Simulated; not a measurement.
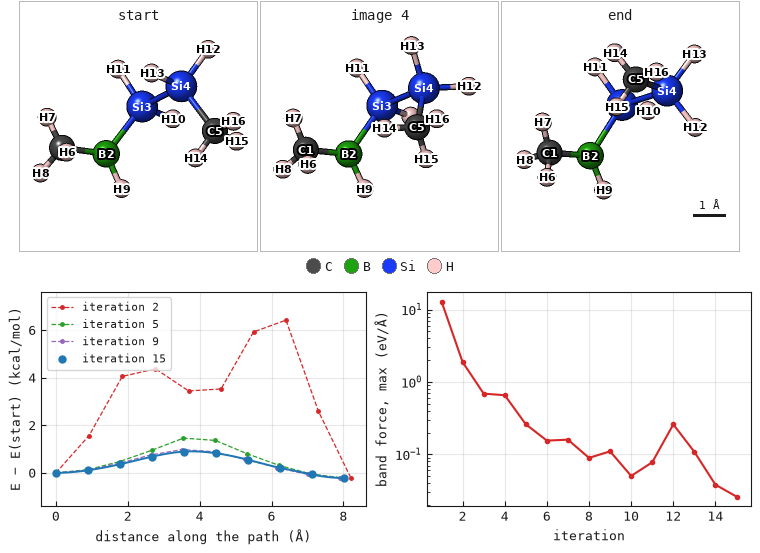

NEB run on C$_{2}$H$_{11}$BSi$_{2}$. Images are numbered from 0 (start) to 9 (end). The plot follows the band through its iterations. A ball-and-stick model, seen from a free direction.

Computed with RKS PBE0-D4/def2-SVP. Run with 8 movable images; no climbing image; force threshold 0.03 eV/Å; iteration limit 21; starting path through a guess of the saddle point.

How did the profile develop, and is the result final?

The run is converged, with reservations. The band converged in 15 iterations. The largest component of the band force went from 13 to 0.026 eV/Å. No image climbed, so unless symmetry puts the highest image on the saddle point, the true maximum along this path can be higher. The first iteration put the highest image at 85.08 kcal/mol. Forward barrier 0.89 kcal/mol, backward barrier 1.11 kcal/mol, with image 4 at the top; the reaction energy is −0.21 kcal/mol.

Cost: 8.6 min on 2 threads of Arm Neoverse V2, with other jobs on the host, peak memory 0.33 GiB.
